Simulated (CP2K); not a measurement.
**CH5FOSi (SMILES C[SiH](O)F): AM1**

What is the vertical ionisation energy of CH5FOSi at AM1? 

Program for the calculation: CP2K 2026.2.

5 further runs of the same task are left out: 3 that didn't finish, 2 set aside as unsound or not needed.

### 1 Starting point

The species is CH5FOSi (9 atoms), meant as a singlet with charge 0. SMILES: `C[SiH](O)F`. The shape is that of a PBE0-D4/def2-TZVP optimisation. This is one conformer, not always the lowest.

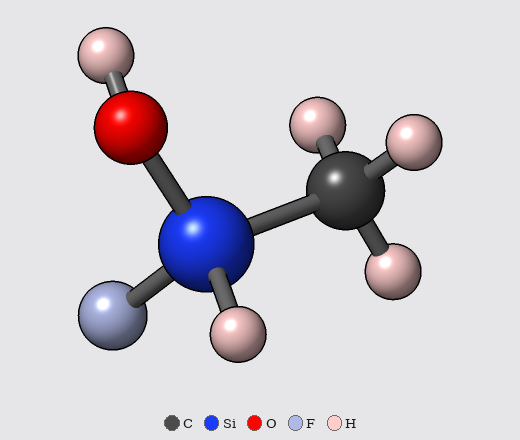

Viewed from a chosen angle; carbon dark grey, silicon blue, oxygen red, fluorine light blue, hydrogen pink.

### 2 Energy and forces at AM1

job.inp

```
&GLOBAL
 PROJECT job
 RUN_TYPE ENERGY_FORCE
 PRINT_LEVEL MEDIUM
&END

&FORCE_EVAL
 METHOD QUICKSTEP
 &DFT
  ! Quickstep
  &QS
   METHOD AM1
   EPS_DEFAULT 1.0E-10
   &SE
    &COULOMB
     CUTOFF [angstrom] 50
     RC_RANGE [angstrom] 0
    &END
    &EXCHANGE
     CUTOFF [angstrom] 50
     RC_RANGE [angstrom] 0
    &END
   &END
  &END
  ! isolated system
  &POISSON
   PERIODIC NONE
   POISSON_SOLVER ANALYTIC
  &END
  ! self-consistent field
  &SCF
   SCF_GUESS ATOMIC
   EPS_SCF 1.0E-06
   MAX_SCF 150
   ADDED_MOS 4
   &DIAGONALIZATION
    ALGORITHM STANDARD
   &END
   &MIXING
    METHOD DIRECT_P_MIXING
    ALPHA 0.4
   &END
  &END
  ! extra output
  &PRINT
   &MOMENTS
    PERIODIC F
    REFERENCE COM
    MAX_MOMENT 1
   &END
   &MO ON
    ENERGIES T
    OCCUPATION_NUMBERS T
    NDIGITS 6
    &EACH
     QS_SCF 0
    &END
    ADD_LAST NUMERIC
   &END
   &HIRSHFELD OFF
   &END
  &END
 &END
 ! atoms, cell and kinds
 &SUBSYS
  &CELL
   ABC 13.5 12.6 12.8
   PERIODIC NONE
  &END
  &COORD
   UNIT bohr
   C     -2.0015979     0.7231982     0.3819136
   Si     1.1313790    -0.1122497    -0.9291783
   O      3.2121565    -0.8050233     1.2449516
   F      0.7296233    -2.4929267    -2.7537089
   H     -3.3245952     1.1795670    -1.1366703
   H     -1.8559000     2.3653702     1.6253534
   H     -2.8043536    -0.8409281     1.4677503
   H      2.2941275     1.9237412    -2.4426600
   H      2.7865901    -2.0278651     2.5099342
  &END
  &TOPOLOGY
   &CENTER_COORDINATES
   &END
  &END
 &END
 ! extra output
 &PRINT
  &FORCES ON
  &END
 &END
&END
```

Started as:

```console
$ OMP_NUM_THREADS=1 cp2k.psmp -i job.inp > job.out 2>&1
```

Standard output:

```text
CP2K| version string:                                       CP2K version 2026.2
[...]
 GLOBAL| Method name                                                        CP2K
[...]
 GLOBAL| Run type                                                   ENERGY_FORCE
[...]
                             - Atoms:                                          9
[...]
                             - Spherical basis functions:                     21
[...]
 Number of electrons:                                                         26
[...]
     1 P_Mix/Diag. 0.40E+00    0.0     0.68857659       -34.5758823709 -3.46E+01
[...]
    16 DIIS/Diag.  0.22E-06    0.0     0.00000031       -40.0343849146 -4.07E-12
  *** SCF run converged in    16 steps ***
  Core-core repulsion energy [eV]:                           1611.75364358860065
  Core Hamiltonian energy [eV]:                             -1817.97765176861822
  Two-electron integral energy [eV]:                        -1766.33401438631790
  Electronic energy [eV]:                                   -2701.14465896177717
  Total energy [eV]:                                        -1089.39101537317651
  Atomic reference energy [eV]:                              1081.99915231675664
  Heat of formation [kcal/mol]:                              -170.46042508496697
[...]
 SE_DIPOLE| Moment [Debye]          1.23810715      -0.30145096      -1.27049772
 SE_DIPOLE| Derivative [a.u.]       0.00000000       0.00000000       0.00000000
 ENERGY| Total FORCE_EVAL ( QS ) energy [hartree]            -40.034384914632376
 FORCES| Atomic forces [hartree/bohr]
 FORCES|   Atom     x               y               z               |f|
 FORCES|      1  2.66706289E-02 -4.22200708E-03 -9.95589761E-03   2.87796401E-02
 FORCES|      2 -5.99572596E-02  4.20640109E-02 -5.53826009E-02   9.18231261E-02
 FORCES|      3  5.08291515E-02 -2.72092323E-02  6.42185228E-02   8.63015853E-02
 FORCES|      4 -1.05810621E-04 -1.71417082E-02 -8.91682664E-03   1.93225038E-02
 FORCES|      5 -1.10610457E-02  3.78806061E-03 -1.06195495E-02   1.57946499E-02
 FORCES|      6 -5.68919335E-04  1.21891234E-02  9.71963256E-03   1.56003095E-02
 FORCES|      7 -5.92112567E-03 -1.06281790E-02  7.82723053E-03   1.44666325E-02
 FORCES|      8 -5.08583443E-03 -3.38040603E-03  6.34340804E-03   8.80520769E-03
 FORCES|      9  5.20021502E-03  4.54033757E-03 -3.23391927E-03   7.62332836E-03
 FORCES| Sum    -4.99600361E-16 -3.33066907E-16  1.94289029E-16
 FORCES| Total atomic force                                       6.31096120E-16
[...]
```

Wall time 0.26 s (1 thread of Arm Neoverse V1, shared host).

### 3 The doublet cation, same level

job.inp

```
&GLOBAL
  PROJECT job
  RUN_TYPE ENERGY_FORCE
  PRINT_LEVEL MEDIUM
&END GLOBAL

&FORCE_EVAL
  METHOD QUICKSTEP
  &DFT
    CHARGE 1
    MULTIPLICITY 2
    UNRESTRICTED_KOHN_SHAM T
    &QS
      METHOD AM1
      EPS_DEFAULT 1.0E-10
      &SE
        &COULOMB
          CUTOFF [angstrom] 50
          RC_RANGE [angstrom] 0
        &END COULOMB
        &EXCHANGE
          CUTOFF [angstrom] 50
          RC_RANGE [angstrom] 0
        &END EXCHANGE
      &END SE
    &END QS
    &POISSON
      PERIODIC NONE
      POISSON_SOLVER ANALYTIC
    &END POISSON
    &SCF
      SCF_GUESS ATOMIC
      EPS_SCF 1.0E-06
      MAX_SCF 50
      &OT
        MINIMIZER CG
        PRECONDITIONER FULL_ALL
      &END OT
      &OUTER_SCF
        EPS_SCF 1.0E-06
        MAX_SCF 5
      &END OUTER_SCF
    &END SCF
    &PRINT
      &MOMENTS
        PERIODIC F
        REFERENCE COM
        MAX_MOMENT 1
      &END MOMENTS
      &MO_CUBES
        NLUMO 5
        NHOMO -1
        WRITE_CUBE F
      &END MO_CUBES
      &HIRSHFELD OFF
      &END HIRSHFELD
    &END PRINT
  &END DFT
  &SUBSYS
    &CELL
      ABC 13.5 12.6 12.8
      PERIODIC NONE
    &END CELL
    &COORD
      UNIT bohr
      C     -2.0015979     0.7231982     0.3819136
      Si     1.1313790    -0.1122497    -0.9291783
      O      3.2121565    -0.8050233     1.2449516
      F      0.7296233    -2.4929267    -2.7537089
      H     -3.3245952     1.1795670    -1.1366703
      H     -1.8559000     2.3653702     1.6253534
      H     -2.8043536    -0.8409281     1.4677503
      H      2.2941275     1.9237412    -2.4426600
      H      2.7865901    -2.0278651     2.5099342
    &END COORD
    &TOPOLOGY
      &CENTER_COORDINATES
      &END CENTER_COORDINATES
    &END TOPOLOGY
  &END SUBSYS
  &PRINT
    &FORCES ON
    &END FORCES
  &END PRINT
&END FORCE_EVAL
```

Started as:

```console
$ OMP_NUM_THREADS=1 cp2k.psmp job.inp > job.out
```

Standard output:

```text
CP2K| version string:                                       CP2K version 2026.2
[...]
 GLOBAL| Method name                                                        CP2K
[...]
 GLOBAL| Run type                                                   ENERGY_FORCE
[...]
                             - Atoms:                                          9
[...]
                             - Spherical basis functions:                     21
[...]
 Number of electrons:                                                         13
[...]
     1 OT CG       0.15E+00    0.0     0.20617743       -34.4520564783 -3.45E+01
[...]
    10 OT CG       0.11E+01    0.0     0.00000069       -39.6354301709 -9.30E-10
  *** SCF run converged in    10 steps ***
  Core-core repulsion energy [eV]:                           1611.75364358860065
  Core Hamiltonian energy [eV]:                             -1782.55300334056483
  Two-electron integral energy [eV]:                        -1815.47108989508274
  Electronic energy [eV]:                                   -2690.28854828810609
  Total energy [eV]:                                        -1078.53490469950566
  Atomic reference energy [eV]:                              1081.99915231675664
  Heat of formation [kcal/mol]:                                79.88745420862628
[...]
 SE_DIPOLE| Moment [Debye]          3.37502889      -2.31699726      -2.07541609
 SE_DIPOLE| Derivative [a.u.]       0.00000000       0.00000000       0.00000000
 *** WARNING in qs_scf_post_se.F:140 :: Printing of MO cube files not ***
 *** implemented for Semi-Empirical method.                           ***
 ENERGY| Total FORCE_EVAL ( QS ) energy [hartree]            -39.635430171013894
 FORCES| Atomic forces [hartree/bohr]
 FORCES|   Atom     x               y               z               |f|
 FORCES|      1 -3.36362189E-02  2.12693100E-02  1.27205871E-02   4.17802837E-02
 FORCES|      2  7.79142697E-03 -6.63927320E-03 -6.93176049E-02   7.00693702E-02
 FORCES|      3  1.41795409E-02 -1.54248568E-02  4.74372531E-02   5.18582546E-02
 FORCES|      4 -3.56513220E-03  3.06181595E-04  6.56995394E-03   7.48119039E-03
 FORCES|      5 -6.87171392E-03  4.21623737E-03 -2.42701226E-02   2.55741268E-02
 FORCES|      6  1.06554146E-02  1.86354615E-02  1.14303394E-02   2.43201757E-02
 FORCES|      7  4.91841225E-03 -2.63720614E-02  8.86446788E-03   2.82534103E-02
 FORCES|      8 -9.88416725E-03  8.48807494E-03  2.27854220E-03   1.32263348E-02
 FORCES|      9  1.64124375E-02 -4.47907400E-03  4.28658397E-03   1.75443726E-02
 FORCES| Sum    -2.98372438E-16 -7.49400542E-16  3.05311332E-16
 FORCES| Total atomic force                                       8.62462923E-16
[...]
```

It took 1.4 s on 1 thread of Arm Neoverse V1, shared host.

### 4 Outcome

At AM1:

```
                                                  quantity            value
                             singlet CH5FOSi: total energy     -40.03438 Eh
                            singlet CH5FOSi: dipole moment           1.80 D
                              singlet CH5FOSi: HOMO energy        -11.18 eV
                              singlet CH5FOSi: LUMO energy          1.48 eV
                            singlet CH5FOSi: HOMO–LUMO gap         12.67 eV
singlet CH5FOSi: heat of formation at this unrelaxed shape  -170.5 kcal/mol
                 singlet CH5FOSi: largest force on an atom       4.722 eV/Å
                              doublet cation: total energy     -39.63543 Eh
 doublet cation: heat of formation at this unrelaxed shape    79.9 kcal/mol
                  doublet cation: largest force on an atom       3.603 eV/Å
        vertical ionisation energy (to the doublet cation)        10.856 eV
```

**Reading.** Removing an electron at fixed nuclei costs 10.86 eV (1047 kJ/mol). The largest force (singlet CH5FOSi) is 4.72 eV/Å: the shape isn't a stationary point for this species at this level.
